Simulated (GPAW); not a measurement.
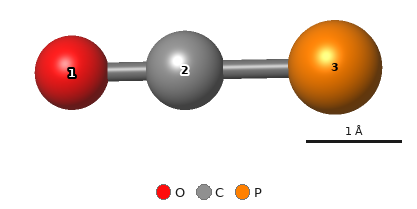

Figure 1. The input geometry (ball-and-stick view, seen at a tilt; atoms are numbered from 1 in the order of the input).

# Property calculation of COP (charge −1)

- system: COP, charge −1
- method: vdW-DF/dzp, RKS, scalar-relativistic datasets (GPAW 26.7.0)

The geometry comes from this level: GFN2-xTB.

### Input (cop_sp.py)
```python
from ase import Atoms
from gpaw import GPAW

molecule = Atoms('OCP',
    positions=[[  0.777240,   0.927660,   0.529290],
               [  0.076510,   0.090600,   0.052160],
               [ -0.853750,  -1.018250,  -0.581450]])
molecule.center(vacuum=6.0)

dft = GPAW(mode='lcao',
           basis='dzp',
           h=0.18,
           xc={'name': 'vdW-DF', 'backend': 'libvdwxc'},
           charge=-1,
           maxiter=100,
           txt='cop.txt')
molecule.calc = dft

energy = molecule.get_potential_energy()
print(f'Energy = {energy:.5f} eV')
homo, lumo = dft.get_homo_lumo()
print(f'HOMO                    {homo:.3f} eV')
print(f'LUMO = {lumo:.3f} eV')
print(f'Gap: {lumo - homo:.3f} eV')
```

Launch command:
```bash
python3 -u cop_sp.py | tee cop_sp.out
```

### What the program printed
```
Energy = -44.60030 eV
HOMO                    1.389 eV
LUMO = 6.074 eV
Gap: 4.685 eV
```

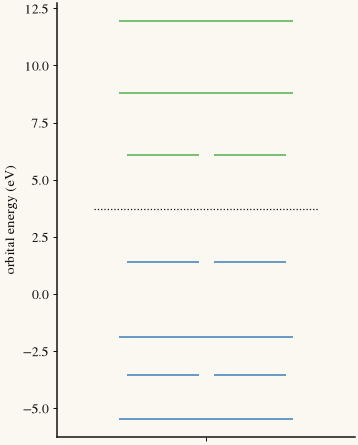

Figure 2. Orbital energies near the frontier; the dotted line parts filled from empty levels, and levels within 0.02 eV of each other stand side by side. Highest filled 1.39 eV, lowest empty 6.07 eV, 4.68 eV apart.

### Key numbers

| quantity | value |
| --- | --- |
| outcome | converged |
| energy relative to the program's reference atoms | −44.6003 eV |
| basis functions | 39 |
| HOMO | 1.39 eV |
| LUMO | 6.07 eV |
| hardware | 1 thread of Arm Neoverse V2, 24 GiB of memory available, shared host |
| wall time | 46 s |
| peak memory | 2.2 GiB |

### Notes

Further notes kept with the run: highest occupied level above vacuum.
